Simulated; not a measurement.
# Phonon branches of SnO₂

A single layer of SnO₂ with a hexagonal cell, 2.0 Å from its lowest to its highest nuclei; a = 3.171 Å in the plane. The phonons were computed with LDA by linear response on a 6 × 6 × 1 mesh of wavevectors (a plane-wave cutoff of 420 eV and 12 × 12 × 1 k-points). Acoustic and optical branches have colours of their own.

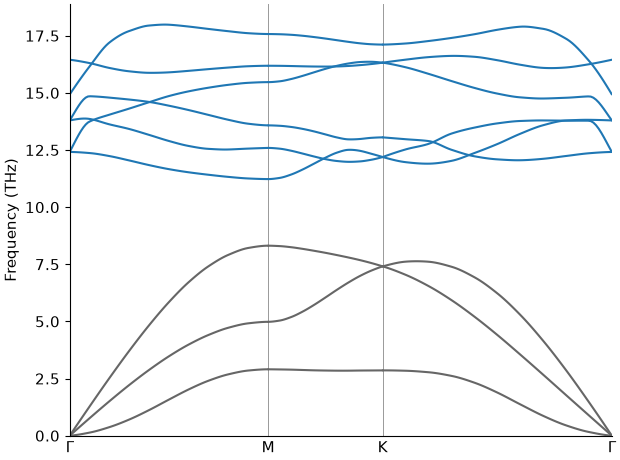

The primitive cell holds three atoms, which makes nine branches: three acoustic ones and six optical ones. The top of the dispersion is 17.98 THz, reached between Γ and M, about 50 % of the way from Γ. Between 8.31 and 11.23 THz there are no modes; this gap parts the acoustic from the optical branches on these lines.

| point | frequencies (THz) |
| --- | --- |
| Γ | 0.00 (3×), 12.41 (2×), 13.79 (2×), 14.93, 16.45 |
| M | 2.90, 4.98, 8.31, 11.23, 12.59, 13.58, 15.47, 16.19, 17.57 |
| K | 2.86, 7.41 (2×), 12.19 (2×), 13.05, 16.32 (2×), 17.11 |

Run time: 4.5 min on 8 threads of Arm Neoverse V2, shared host (DFPT phonons, LDA, SnO2, 3 atoms, k-mesh 12×12×1, cutoff 420 eV, q-mesh 6×6×1).
